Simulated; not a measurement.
# BH6N: reaction (ligand exchange), part 3 of 4

How high is the barrier for the reaction (ligand exchange)? Relax the two ends, then run a nudged elastic band between them. Meant to form: B1–H7, H8–N2; to break: B1–N2, H8–H7. The start is a guess near the saddle point, from which both ends are pulled out.

RKS PBE0-D4/def2-SVP.

## 6. End point B

It starts where the restrained run ended.

input.yaml

```yaml
crystal:
  periodic: [false, false, false]
  atoms:
    - { symbol: B, position_ang: [-0.048136, 0.378704, -0.513824] }
    - { symbol: "N", position_ang: [-0.010538, 0.063628, 2.196081] }
    - { symbol: H, position_ang: [-0.822572, -0.153031, 2.766942] }
    - { symbol: H, position_ang: [0.820731, 0.054156, 2.780055] }
    - { symbol: H, position_ang: [1.055735, -0.005834, -0.811041] }
    - { symbol: H, position_ang: [-1.025931, -0.259614, -0.816058] }
    - { symbol: H, position_ang: [-0.181223, 1.459445, -0.010317] }
    - { symbol: H, position_ang: [-0.127866, 1.018046, 1.808563] }
basis:
  gaussian: { orbitals: def2-SVP }
hamiltonian:
  xc: pbe0
  dispersion: d4
relax:
  f_tol: 0.03
  max_steps: 50
```

Launch:

```sh
dft run input.yaml --threads 1 --pin off --max-ram 2048MiB --backend cpu --events-out ev --progress --plain --runs-dir out
```

Standard output:

```text
Warning: RAYON_NUM_THREADS=1 ignored (pool sized by the plan → 1); use --threads N
The last accepted step is kept in <dir> (removed where the run ends without a failure and the disk answers)
Engine: dft, x86_64-unknown-linux-gnu
Functional definition: PBE0
  parameter a = 0.25
  parameter kappa = 0.804
  parameter beta = 0.06672455060314922
  exchange = (1 - a)*pbe_x(kappa = kappa, mu = beta*pi^2/3) + a*exact_x
  correlation = pbe_c(beta = beta)
649 factors; integrals over basis functions are off by at most 4.2e-4 eV
mean field evaluation 1: about -2253.9496 eV, gradient 4.5e1 eV
mean field evaluation 2: about -2250.0330 eV, gradient 6.0e1 eV
mean field evaluation 4: about -2258.1907 eV, gradient 1.1e0 eV
mean field evaluation 8: about -2258.1945 eV, gradient 2.9e-3 eV
mean field -2258.19448223 eV, -82.9871165626 hartree, gradient 1.4e-5 eV, S^2 0.000000; 0 other end points of the search recorded, 0 dependent functions left out
the calculation of the forces begins
reference -2258.19450699 eV, -82.9871174726 hartree; 9, 9 occupied and 49, 49 virtual orbitals, 649 factors
relax step   1: F+E_penalty+E_count = -2258.24692154 eV  Δ(F+E_penalty+E_count) = +0.000e0 eV  max|allowed force component| = 9.175e-1 eV/Å  Δτ_max = 0.0000 Å  (21 SCF iters, accepted)
these checks for a lower state are left out or cut short: starts, cluster_reference, orbital_swaps, neighbouring_geometries, increment
649 factors; integrals over basis functions are off by at most 5.4e-4 eV
mean field evaluation 16: about -2258.3992 eV, gradient 3.5e-1 eV
mean field -2258.40020584 eV, -82.9946767661 hartree, gradient 2.6e-5 eV, S^2 0.000000; 0 other end points of the search recorded, 0 dependent functions left out
the calculation of the forces begins
reference -2258.40023024 eV, -82.9946776625 hartree; 9, 9 occupied and 49, 49 virtual orbitals, 649 factors
relax step   2: F+E_penalty+E_count = -2258.45448643 eV  Δ(F+E_penalty+E_count) = -2.076e-1 eV  max|allowed force component| = 1.344e0 eV/Å  Δτ_max = 0.1948 Å  (24 SCF iters, accepted)
these checks for a lower state are left out or cut short: starts, cluster_reference, orbital_swaps, neighbouring_geometries, increment
649 factors; integrals over basis functions are off by at most 6.8e-4 eV
mean field -2258.72927427 eV, -83.0067698076 hartree, gradient 2.3e-5 eV, S^2 0.000000; 0 other end points of the search recorded, 0 dependent functions left out
the calculation of the forces begins
reference -2258.72929830 eV, -83.0067706909 hartree; 9, 9 occupied and 49, 49 virtual orbitals, 649 factors
relax step   3: F+E_penalty+E_count = -2258.78597116 eV  Δ(F+E_penalty+E_count) = -3.315e-1 eV  max|allowed force component| = 2.226e0 eV/Å  Δτ_max = 0.1963 Å  (24 SCF iters, accepted)
these checks for a lower state are left out or cut short: starts, cluster_reference, orbital_swaps, neighbouring_geometries, increment
649 factors; integrals over basis functions are off by at most 7.2e-4 eV
mean field evaluation 32: about -2259.2265 eV, gradient 5.8e-4 eV
mean field -2259.22653592 eV, -83.0250438363 hartree, gradient 9.4e-6 eV, S^2 0.000000; 0 other end points of the search recorded, 0 dependent functions left out
the calculation of the forces begins
reference -2259.22655911 eV, -83.0250446887 hartree; 9, 9 occupied and 49, 49 virtual orbitals, 649 factors
relax step   4: F+E_penalty+E_count = -2259.28518248 eV  Δ(F+E_penalty+E_count) = -4.992e-1 eV  max|allowed force component| = 2.319e0 eV/Å  Δτ_max = 0.1960 Å  (24 SCF iters, accepted)
these checks for a lower state are left out or cut short: starts, cluster_reference, orbital_swaps, neighbouring_geometries, increment
649 factors; integrals over basis functions are off by at most 6.6e-4 eV
mean field -2259.27129329 eV, -83.0266886393 hartree, gradient 1.4e-5 eV, S^2 0.000000; 0 other end points of the search recorded, 0 dependent functions left out
the calculation of the forces begins
reference -2259.27131624 eV, -83.0266894826 hartree; 9, 9 occupied and 49, 49 virtual orbitals, 649 factors
relax step   5: F+E_penalty+E_count = -2259.33067738 eV  Δ(F+E_penalty+E_count) = -4.549e-2 eV  max|allowed force component| = 4.106e0 eV/Å  Δτ_max = 0.1973 Å  (26 SCF iters, accepted)
these checks for a lower state are left out or cut short: starts, cluster_reference, orbital_swaps, neighbouring_geometries, increment
649 factors; integrals over basis functions are off by at most 7.2e-4 eV
mean field -2259.51913724 eV, -83.0357967364 hartree, gradient 2.1e-5 eV, S^2 0.000000; 0 other end points of the search recorded, 0 dependent functions left out
the calculation of the forces begins
reference -2259.51915973 eV, -83.0357975629 hartree; 9, 9 occupied and 49, 49 virtual orbitals, 649 factors
relax step   6: F+E_penalty+E_count = -2259.57786729 eV  Δ(F+E_penalty+E_count) = -2.472e-1 eV  max|allowed force component| = 9.443e-1 eV/Å  Δτ_max = 0.1204 Å  (25 SCF iters, accepted)
these checks for a lower state are left out or cut short: starts, cluster_reference, orbital_swaps, neighbouring_geometries, increment
649 factors; integrals over basis functions are off by at most 7.1e-4 eV
mean field -2259.55567230 eV, -83.0371393752 hartree, gradient 3.2e-5 eV, S^2 0.000000; 0 other end points of the search recorded, 0 dependent functions left out
the calculation of the forces begins
reference -2259.55569484 eV, -83.0371402035 hartree; 9, 9 occupied and 49, 49 virtual orbitals, 649 factors
relax step   7: F+E_penalty+E_count = -2259.61450647 eV  Δ(F+E_penalty+E_count) = -3.664e-2 eV  max|allowed force component| = 1.074e-1 eV/Å  Δτ_max = 0.0370 Å  (21 SCF iters, accepted)
these checks for a lower state are left out or cut short: starts, cluster_reference, orbital_swaps, neighbouring_geometries, increment
649 factors; integrals over basis functions are off by at most 7.1e-4 eV
mean field -2259.55614093 eV, -83.0371565970 hartree, gradient 2.3e-5 eV, S^2 0.000000; 0 other end points of the search recorded, 0 dependent functions left out
the calculation of the forces begins
reference -2259.55616349 eV, -83.0371574260 hartree; 9, 9 occupied and 49, 49 virtual orbitals, 649 factors
relax step   8: F+E_penalty+E_count = -2259.61497472 eV  Δ(F+E_penalty+E_count) = -4.683e-4 eV  max|allowed force component| = 9.105e-3 eV/Å  Δτ_max = 0.0045 Å  (19 SCF iters, accepted)
these checks for a lower state are left out or cut short: starts, cluster_reference, orbital_swaps, neighbouring_geometries, increment
649 factors; integrals over basis functions are off by at most 7.1e-4 eV
mean field -2259.55614737 eV, -83.0371568337 hartree, gradient 2.3e-5 eV, S^2 0.000000; 0 other end points of the search recorded, 0 dependent functions left out
the calculation of the forces begins
reference -2259.55616993 eV, -83.0371576626 hartree; 9, 9 occupied and 49, 49 virtual orbitals, 649 factors
relax step   9: F+E_penalty+E_count = -2259.61498070 eV  Δ(F+E_penalty+E_count) = -5.979e-6 eV  max|allowed force component| = 4.085e-3 eV/Å  Δτ_max = 0.0011 Å  (16 SCF iters, accepted)
these checks for a lower state are left out or cut short: starts, cluster_reference, orbital_swaps, neighbouring_geometries, increment
649 factors; integrals over basis functions are off by at most 7.1e-4 eV
mean field evaluation 64: about -2259.5561 eV, gradient 7.5e-2 eV
mean field -2259.55615473 eV, -83.0371571043 hartree, gradient 2.7e-5 eV, S^2 0.000000; 0 other end points of the search recorded, 0 dependent functions left out
the calculation of the forces begins
reference -2259.55617729 eV, -83.0371579333 hartree; 9, 9 occupied and 49, 49 virtual orbitals, 649 factors
relax step  10: F+E_penalty+E_count = -2259.61498866 eV  Δ(F+E_penalty+E_count) = -7.960e-6 eV  max|allowed force component| = 4.305e-3 eV/Å  Δτ_max = 0.0015 Å  (16 SCF iters, accepted)
these checks for a lower state are left out or cut short: starts, cluster_reference, orbital_swaps, neighbouring_geometries, increment
649 factors; integrals over basis functions are off by at most 7.2e-4 eV
mean field -2259.55516683 eV, -83.0371207995 hartree, gradient 2.6e-5 eV, S^2 0.000000; 0 other end points of the search recorded, 0 dependent functions left out
the calculation of the forces begins
reference -2259.55518951 eV, -83.0371216330 hartree; 9, 9 occupied and 49, 49 virtual orbitals, 649 factors
relax step  11: F+E_penalty+E_count = -2259.61403183 eV  Δ(F+E_penalty+E_count) = +9.568e-4 eV  max|allowed force component| = 3.095e-1 eV/Å  Δτ_max = 0.0676 Å  (20 SCF iters, rejected (line search))
these checks for a lower state are left out or cut short: starts, cluster_reference, orbital_swaps, neighbouring_geometries, increment
649 factors; integrals over basis functions are off by at most 7.2e-4 eV
mean field -2259.55642246 eV, -83.0371669432 hartree, gradient 2.6e-5 eV, S^2 0.000000; 0 other end points of the search recorded, 0 dependent functions left out
the calculation of the forces begins
reference -2259.55644506 eV, -83.0371677738 hartree; 9, 9 occupied and 49, 49 virtual orbitals, 649 factors
relax step  12: F+E_penalty+E_count = -2259.61526626 eV  Δ(F+E_penalty+E_count) = -2.776e-4 eV  max|allowed force component| = 1.220e-1 eV/Å  Δτ_max = 0.0330 Å  (21 SCF iters, accepted)
these checks for a lower state are left out or cut short: starts, cluster_reference, orbital_swaps, neighbouring_geometries, increment
649 factors; integrals over basis functions are off by at most 7.2e-4 eV
mean field -2259.55741492 eV, -83.0372034155 hartree, gradient 2.5e-5 eV, S^2 0.000000; 0 other end points of the search recorded, 0 dependent functions left out
the calculation of the forces begins
reference -2259.55743761 eV, -83.0372042493 hartree; 9, 9 occupied and 49, 49 virtual orbitals, 649 factors
relax step  13: F+E_penalty+E_count = -2259.61627649 eV  Δ(F+E_penalty+E_count) = -1.010e-3 eV  max|allowed force component| = 2.975e-1 eV/Å  Δτ_max = 0.0517 Å  (20 SCF iters, accepted)
these checks for a lower state are left out or cut short: starts, cluster_reference, orbital_swaps, neighbouring_geometries, increment
649 factors; integrals over basis functions are off by at most 7.3e-4 eV
mean field -2259.56004882 eV, -83.0373002094 hartree, gradient 4.8e-5 eV, S^2 0.000000; 0 other end points of the search recorded, 0 dependent functions left out
the calculation of the forces begins
reference -2259.56007171 eV, -83.0373010507 hartree; 9, 9 occupied and 49, 49 virtual orbitals, 649 factors
relax step  14: F+E_penalty+E_count = -2259.61896174 eV  Δ(F+E_penalty+E_count) = -2.685e-3 eV  max|allowed force component| = 6.344e-1 eV/Å  Δτ_max = 0.1066 Å  (20 SCF iters, accepted)
these checks for a lower state are left out or cut short: starts, cluster_reference, orbital_swaps, neighbouring_geometries, increment
649 factors; integrals over basis functions are off by at most 7.3e-4 eV
mean field -2259.58702344 eV, -83.0382915085 hartree, gradient 6.9e-6 eV, S^2 0.000000; 0 other end points of the search recorded, 0 dependent functions left out
the calculation of the forces begins
reference -2259.58704650 eV, -83.0382923556 hartree; 9, 9 occupied and 49, 49 virtual orbitals, 649 factors
relax step  15: F+E_penalty+E_count = -2259.64598299 eV  Δ(F+E_penalty+E_count) = -2.702e-2 eV  max|allowed force component| = 7.865e-1 eV/Å  Δτ_max = 0.1479 Å  (23 SCF iters, accepted)
these checks for a lower state are left out or cut short: starts, cluster_reference, orbital_swaps, neighbouring_geometries, increment
649 factors; integrals over basis functions are off by at most 6.8e-4 eV
mean field evaluation 96: about -2259.6559 eV, gradient 2.3e-1 eV
mean field -2259.65623909 eV, -83.0408351367 hartree, gradient 1.8e-5 eV, S^2 0.000000; 0 other end points of the search recorded, 0 dependent functions left out
the calculation of the forces begins
reference -2259.65626204 eV, -83.0408359801 hartree; 9, 9 occupied and 49, 49 virtual orbitals, 649 factors
relax step  16: F+E_penalty+E_count = -2259.71516875 eV  Δ(F+E_penalty+E_count) = -6.919e-2 eV  max|allowed force component| = 1.056e-1 eV/Å  Δτ_max = 0.1994 Å  (23 SCF iters, accepted)
these checks for a lower state are left out or cut short: starts, cluster_reference, orbital_swaps, neighbouring_geometries, increment
649 factors; integrals over basis functions are off by at most 6.9e-4 eV
mean field -2259.65625358 eV, -83.0408356690 hartree, gradient 1.9e-5 eV, S^2 0.000000; 0 other end points of the search recorded, 0 dependent functions left out
the calculation of the forces begins
reference -2259.65627653 eV, -83.0408365126 hartree; 9, 9 occupied and 49, 49 virtual orbitals, 649 factors
relax step  17: F+E_penalty+E_count = -2259.71517768 eV  Δ(F+E_penalty+E_count) = -8.922e-6 eV  max|allowed force component| = 1.135e-1 eV/Å  Δτ_max = 0.0092 Å  (19 SCF iters, accepted)
these checks for a lower state are left out or cut short: starts, cluster_reference, orbital_swaps, neighbouring_geometries, increment
649 factors; integrals over basis functions are off by at most 6.9e-4 eV
mean field -2259.66037924 eV, -83.0409872843 hartree, gradient 2.0e-5 eV, S^2 0.000000; 0 other end points of the search recorded, 0 dependent functions left out
the calculation of the forces begins
reference -2259.66040222 eV, -83.0409881289 hartree; 9, 9 occupied and 49, 49 virtual orbitals, 649 factors
relax step  18: F+E_penalty+E_count = -2259.71929737 eV  Δ(F+E_penalty+E_count) = -4.120e-3 eV  max|allowed force component| = 2.300e-2 eV/Å  Δτ_max = 0.0499 Å  (20 SCF iters, accepted)
649 factors; integrals over basis functions are off by at most 6.9e-4 eV
mean field -2259.66037924 eV, -83.0409872843 hartree, gradient 2.0e-5 eV, S^2 0.000000; 1 other end points of the search recorded, 0 dependent functions left out
the calculation of the forces begins
reference -2259.66040222 eV, -83.0409881289 hartree; 9, 9 occupied and 49, 49 virtual orbitals, 649 factors
Total energy: -2259.71932035 eV, -83.0431533303 hartree
Atom 0 at    -0.045330     0.350175     0.091908 Å, force    -0.000286    -0.000794     0.011352 eV/Å
Atom 1 at    -0.039701     0.289896     1.726834 Å, force    -0.000059     0.000883    -0.023003 eV/Å
Atom 2 at    -0.326920    -0.630046     2.062521 Å, force     0.005464     0.000959     0.002734 eV/Å
Atom 3 at     0.891277     0.479922     2.099190 Å, force    -0.003775     0.004129     0.002883 eV/Å
Atom 4 at     0.772925    -0.486394    -0.268460 Å, force     0.000369    -0.004851     0.001011 eV/Å
Atom 5 at    -1.191520     0.077029    -0.241023 Å, force    -0.005266     0.003104     0.001599 eV/Å
Atom 6 at     0.279063     1.495813    -0.193644 Å, force     0.005330     0.002114     0.001002 eV/Å
Atom 7 at    -0.679594     0.979106     2.123075 Å, force    -0.001775    -0.005544     0.002423 eV/Å
Dipole moment:     0.004123    -0.043974     1.192965 e Å
```

It took 18 s on 1 thread of AMD EPYC 7R43 (Zen 3), shared host; peak memory 0.13 GiB.

Relaxation path:

| step | energy from step 1 (eV) | largest force component (eV/Å) |
| --- | --- | --- |
| 1 | 0.0000 | 0.9175 |
| 2 | -0.2076 | 1.3436 |
| 3 | -0.5390 | 2.2255 |
| 4 | -1.0383 | 2.3188 |
| 5 | -1.0838 | 4.1059 |
| 6 | -1.3309 | 0.9443 |
| 7 | -1.3676 | 0.1074 |
| 8 | -1.3681 | 0.0091 |
| 9 | -1.3681 | 0.0041 |
| 10 | -1.3681 | 0.0043 |
| 11x | -1.3671 | 0.3095 |
| 12 | -1.3683 | 0.1220 |
| 13 | -1.3694 | 0.2975 |
| 14 | -1.3720 | 0.6344 |
| 15 | -1.3991 | 0.7865 |
| 16 | -1.4682 | 0.1056 |
| 17 | -1.4683 | 0.1135 |
| 18 | -1.4724 | 0.0230 |

Step 1 is the start. 1 step was tried and not accepted (marked x).

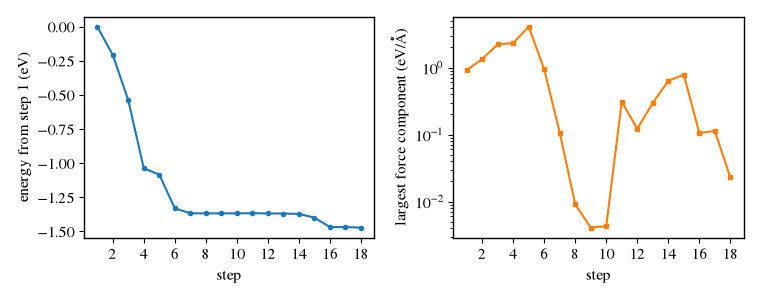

Energy and largest force along the relaxation.

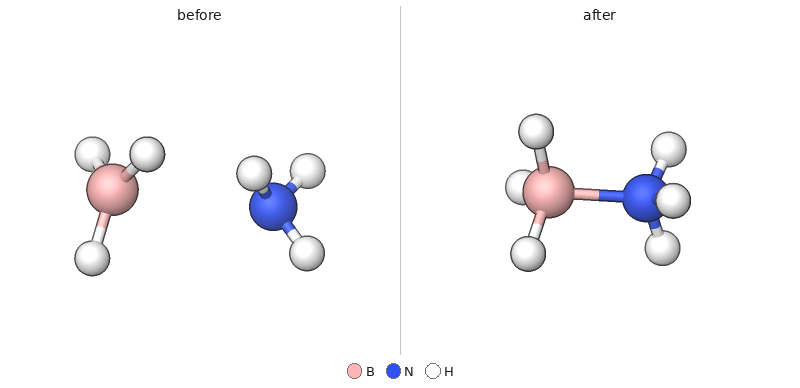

Before and after, at one scale.

After: Bond lengths: B1–N2 1.636 Å, N2–H3 1.021 Å, N2–H4 1.021 Å, B1–H5 1.224 Å, B1–H6 1.224 Å, B1–H7 1.224 Å, N2–H8 1.021 Å. Angles: B1–N2–H3 111.2°, B1–N2–H4 111.2°, B1–N2–H8 111.2°, H3–N2–H4 107.7°, H3–N2–H8 107.7°, H4–N2–H8 107.7°, N2–B1–H5 105.5°, N2–B1–H6 105.5°, N2–B1–H7 105.5°, H5–B1–H6 113.1°, H5–B1–H7 113.2°, H6–B1–H7 113.2°.

Pairs that crossed the distance rule for bonds on the way: came closer B1–N2.

## 7. The band

crystal.atoms is end A as relaxed above, and neb.final_atoms is end B, turned to lie on A. With 5 inner images the band has 7 in all. The start path is listed, through a guess of the saddle.

input.yaml

```yaml
crystal:
  periodic: [false, false, false]
  atoms:
    - { symbol: B, position_ang: [0.10733, -0.847892, 0.246126] }
    - { symbol: "N", position_ang: [0.027059, -0.211134, 1.47758] }
    - { symbol: H, position_ang: [-0.842802, -0.074396, 1.976767] }
    - { symbol: H, position_ang: [0.835152, 0.142722, 1.973881] }
    - { symbol: H, position_ang: [1.189772, -0.980345, -0.277431] }
    - { symbol: H, position_ang: [-0.907558, -1.251426, -0.273968] }
    - { symbol: H, position_ang: [-0.422761, 3.263632, 1.187516] }
    - { symbol: H, position_ang: [-0.325994, 2.514339, 1.089931] }
basis:
  gaussian: { orbitals: def2-SVP }
hamiltonian:
  xc: pbe0
  dispersion: d4
neb:
  order_check: false
  images: 5
  f_tol: 0.03
  max_iterations: 60
  final_atoms:
    - { symbol: B, position_ang: [0.06905252, 0.24002594, 0.10265491] }
    - { symbol: "N", position_ang: [-0.14978057, 0.39590006, 1.71648997] }
    - { symbol: H, position_ang: [-0.44549446, -0.4866097, 2.13506328] }
    - { symbol: H, position_ang: [0.71264591, 0.68564187, 2.17882012] }
    - { symbol: H, position_ang: [0.9606603, -0.58906407, -0.02734261] }
    - { symbol: H, position_ang: [-1.00864738, -0.13896223, -0.33795172] }
    - { symbol: H, position_ang: [0.38599908, 1.35460549, -0.29296421] }
    - { symbol: H, position_ang: [-0.86423739, 1.09396264, 1.92563227] }
  initial_path:
    images:
      - { positions_ang: [[0.10733, -0.847892, 0.246126], [0.027059, -0.211134, 1.47758], [-0.842802, -0.074396, 1.976767], [0.835152, 0.142722, 1.973881], [1.189772, -0.980345, -0.277431], [-0.907558, -1.251426, -0.273968], [-0.422761, 3.263632, 1.187516], [-0.325994, 2.514339, 1.089931]] }
      - { positions_ang: [[0.07884497, -0.62702512, 0.19341402], [0.00963176, -0.07082228, 1.6336736], [-0.86719175, -0.03195766, 2.15073157], [0.83651809, 0.29084911, 2.12577306], [1.14878192, -0.75589435, -0.34099802], [-0.93622333, -0.93796479, -0.35581254], [-0.33902079, 2.60345184, 0.87543588], [-0.27114287, 2.08486324, 1.11818444]] }
      - { positions_ang: [[0.05035993, -0.40615824, 0.14070203], [-0.00779548, 0.06948944, 1.7897672], [-0.8915815, 0.01048069, 2.32469615], [0.83788418, 0.43897622, 2.27766512], [1.10779184, -0.53144369, -0.40456504], [-0.96488865, -0.62450357, -0.43765708], [-0.25528058, 1.94327167, 0.56335576], [-0.21629175, 1.65538748, 1.14643788]] }
      - { positions_ang: [[0.0218749, -0.18529136, 0.08799005], [-0.02522273, 0.20980116, 1.94586079], [-0.91597124, 0.05291903, 2.49866072], [0.83925028, 0.58710333, 2.42955718], [1.06680176, -0.30699304, -0.46813206], [-0.99355398, -0.31104236, -0.51950163], [-0.17154037, 1.28309151, 0.25127563], [-0.16144062, 1.22591172, 1.17469131]] }
      - { positions_ang: [[0.03760077, -0.04351893, 0.09287833], [-0.06674201, 0.27183413, 1.86940385], [-0.75914565, -0.12692388, 2.37746158], [0.79704882, 0.61994951, 2.34597816], [1.03142128, -0.40101671, -0.32120225], [-0.99858511, -0.25368232, -0.45898499], [0.01430611, 1.3069295, 0.06986235], [-0.39570621, 1.1819287, 1.42500497]] }
      - { positions_ang: [[0.05332664, 0.09825351, 0.09776662], [-0.10826129, 0.3338671, 1.79294691], [-0.60232006, -0.30676679, 2.25626243], [0.75484736, 0.65279569, 2.26239914], [0.99604079, -0.49504039, -0.17427243], [-1.00361625, -0.19632228, -0.39846836], [0.2001526, 1.3307675, -0.11155093], [-0.6299718, 1.13794567, 1.67531862]] }
      - { positions_ang: [[0.06905252, 0.24002594, 0.10265491], [-0.14978057, 0.39590006, 1.71648997], [-0.44549446, -0.4866097, 2.13506328], [0.71264591, 0.68564187, 2.17882012], [0.9606603, -0.58906407, -0.02734261], [-1.00864738, -0.13896223, -0.33795172], [0.38599908, 1.35460549, -0.29296421], [-0.86423739, 1.09396264, 1.92563227]] }
```

Launch:

```sh
dft run input.yaml --threads 1 --pin off --max-ram 2048MiB --backend cpu --events-out ev --progress --plain --runs-dir out
```

Standard output, shortened:

```text
Warning: RAYON_NUM_THREADS=1 ignored (pool sized by the plan → 1); use --threads N
[...]
Functional definition: PBE0
[...]
648 factors; integrals over basis functions are off by at most 3.4e-4 eV
[...]
mean field -2259.49702624 eV, -83.0349841723 hartree, gradient 1.6e-5 eV, S^2 0.000000; 0 other end points of the search recorded, 0 dependent functions left out
[...]
reference -2259.49705125 eV, -83.0349850914 hartree; 9, 9 occupied and 49, 49 virtual orbitals, 648 factors
[...]
Atom 4 at     1.104802    -0.149467    -0.136956 Å, force    -0.000558     0.001098     0.002232 eV/Å
Atom 5 at    -0.963488    -0.434778    -0.195798 Å, force    -0.002254     0.005246     0.003876 eV/Å
Atom 6 at    -0.165450     1.413283    -0.062610 Å, force    -0.000095     0.007712    -0.000508 eV/Å
Atom 7 at    -0.172484     1.319608     0.923448 Å, force     0.002947     0.011902     0.005032 eV/Å
Dipole moment:    -0.026691     0.096309     0.443987 e Å
this run last wrote the band of iteration 18 to <dir>
```

It took 89 s on 1 thread of AMD EPYC 7R43 (Zen 3), shared host; peak memory 0.11 GiB.

[end of part 3 of 4]
